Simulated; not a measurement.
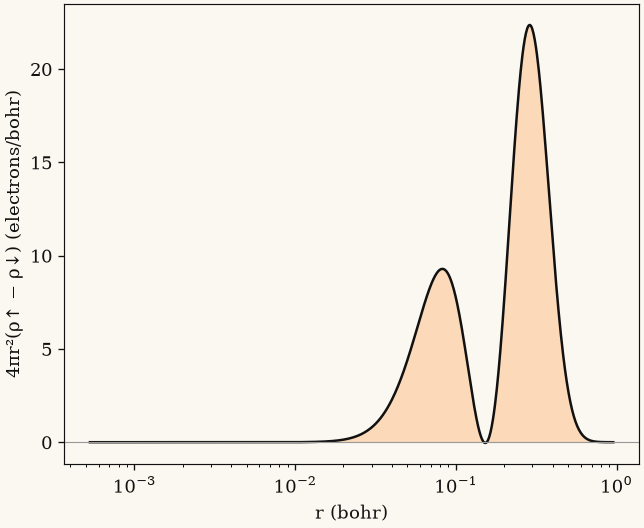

The americium ion Am⁵⁴⁺; electrons: [Kr] 4d5 (high spin). All numbers are computed, not measured: scalar-relativistic Kohn-Sham, Slater X-alpha with alpha = 0.615, spin-polarised, spherical densities, point nucleus (the in-house radial solver).

```
Z 95
configuration [Kr] 4d5
relativity scalar-relativistic
functional xalpha 0.615
spin polarised
nucleus point
c 137.035999084
```

The plot shows the radial spin density.

> Describe it and give its main numbers.

The curve integrates to 5 unpaired electrons, held by 4d (+5). Its largest value, 22.4 electrons/bohr, lies near r = 0.29 bohr. Regions of the opposite sign are negligible.

The run behind this took 0.25 s of wall time on one thread (processor not recorded).
